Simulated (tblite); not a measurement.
## AlBSiNH5: geometry relaxation

The run: geometry relaxation of AlBSiNH5, SMILES B1[NH][AlH][SiH2]1. Method and program: GFN2-xTB, R-SCC (tblite 0.8.0).

The geometry comes from this level: GFN2-xTB.

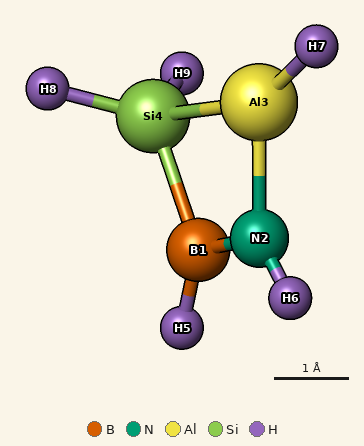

Figure 1. The structure as given in the input (ball-and-stick view, seen at a tilt; atoms are numbered from 1 in the order of the input). Sticks mark near contacts.

### Results in brief

```tsv
quantity	value
outcome	converged
total energy	−9.498332 hartree
largest force	0.016 eV/Å
dipole moment	0.86 D
hardware	1 thread of Intel Xeon @ 2.50GHz (Skylake/Cascade Lake), 189 GiB of memory available, shared host
wall time	1.6 s
peak memory	0.11 GiB
```

### Remarks

Settings chosen away from the usual ones: fmax. These settings are looser than, or depart from, a standard set-up, so the numbers are not reference values for this system.

### The input (xtb_job.py)
```python
import json
import numpy as np
from ase.io import read
from tblite.ase import TBLite
from ase.units import kJ, mol as mol_
from ase.units import Debye
from ase.optimize import LBFGS

atoms = read("geom.xyz")
start = atoms.get_positions()

atoms.calc = TBLite(method="GFN2-xTB", verbosity=0)
opt = LBFGS(atoms, trajectory="opt.traj", logfile="-")
done = opt.run(fmax=0.2, steps=400)
print("converged:", done, "after", opt.nsteps, "steps")
print(f"E: {atoms.get_potential_energy() / (kJ / mol_):.6f} kJ/mol")
print(f"Dipole: {np.linalg.norm(atoms.get_dipole_moment()) / Debye:.4f} D")
for a, q in zip(atoms, atoms.get_charges()):
    print(f"{a.symbol}{a.index + 1} {q:+.4f}")
print("Final positions (angstrom):")
for a in atoms:
    print(f"{a.symbol:<2} {a.x:12.6f} {a.y:12.6f} {a.z:12.6f}")
print(f"largest displacement {np.linalg.norm(atoms.positions - start, axis=1).max():.4f} angstrom")
json.dump(dict(energy=atoms.get_potential_energy(), forces=atoms.get_forces().tolist(), dipole=atoms.get_dipole_moment().tolist(), charges=atoms.get_charges().tolist(),
               symbols=atoms.get_chemical_symbols(), start=start.tolist(), final=atoms.positions.tolist(), success=bool(done)), open("results.json", "w"))
```

### File geom.xyz
```
9

B     -0.803570     0.810470    -0.048800
N     -0.004210     0.657130    -1.195460
Al     1.151750    -0.730570    -0.714460
Si    -0.177940    -0.530790     1.291510
H     -1.656210     1.616660    -0.001630
H     -0.162600     1.251270    -2.001670
H      2.288000    -1.336030    -1.637050
H     -1.065780    -1.638630     1.730860
H      0.430560    -0.099520     2.576700
```

Launched with:
```bash
python xtb_job.py
```

### The program's output
```
Step     Time          Energy          fmax
LBFGS:    0 19:30:51     -258.462789        0.016035
converged: True after 0 steps
E: -24937.868206 kJ/mol
Dipole: 0.8601 D
B1 +0.1899
N2 -0.3864
Al3 +0.2544
Si4 +0.3237
H5 -0.1256
H6 +0.1374
H7 -0.1651
H8 -0.1143
H9 -0.1140
Final positions (angstrom):
B     -0.803570     0.810470    -0.048800
N     -0.004210     0.657130    -1.195460
Al     1.151750    -0.730570    -0.714460
Si    -0.177940    -0.530790     1.291510
H     -1.656210     1.616660    -0.001630
H     -0.162600     1.251270    -2.001670
H      2.288000    -1.336030    -1.637050
H     -1.065780    -1.638630     1.730860
H      0.430560    -0.099520     2.576700
largest displacement 0.0000 angstrom
```
